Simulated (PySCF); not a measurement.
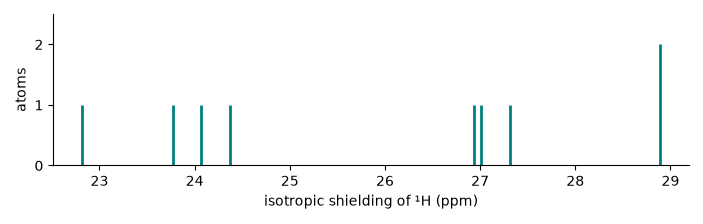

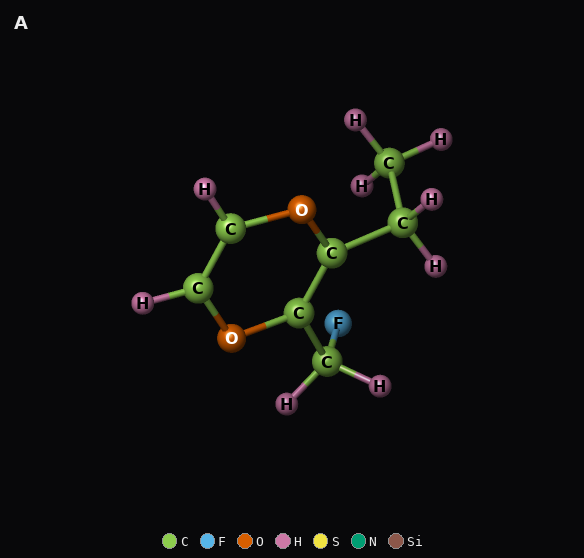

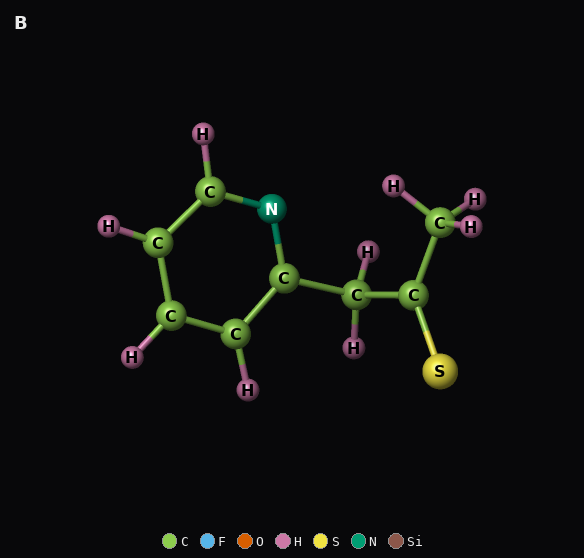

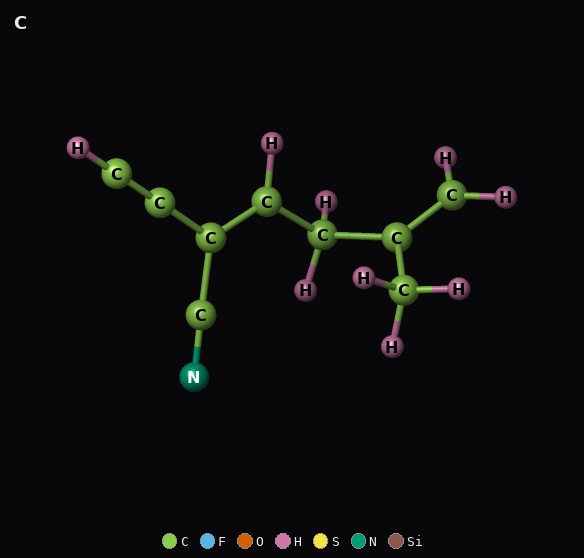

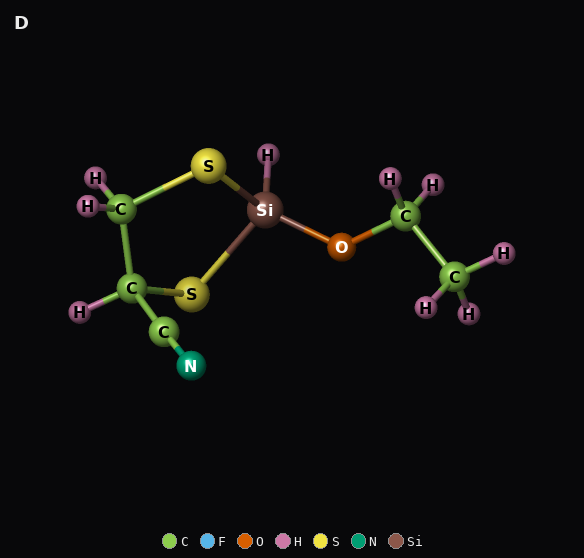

The sticks are computed shieldings of one of the molecules, for one fixed geometry (GFN2-xTB) with near-equal lines merged to their mean. Low shielding means a high chemical shift. Method: GIAO PBE0/pcSseg-1 NMR shielding, non-relativistic, gas phase (PySCF 2.14.0).

### Match the spectrum to a structure.

B, `CC(=S)Cc1ccccn1`. Its 9 H atoms give lines at 22.82, 23.78, 24.06, 24.37, 26.94, 27.00, 27.31, 28.89 (2 atoms) ppm.

The geometry is semi-empirical. Around Si such bond lengths and angles can be off by a tenth of an ångström or more and by several degrees, and values that hang on the shape move with them.

Cost: 4 timed runs behind this (PBE0/pcSseg-1 NMR shielding; inputs of 19 atoms) took 39 to 55 s of wall time each, on one thread (processor not recorded).
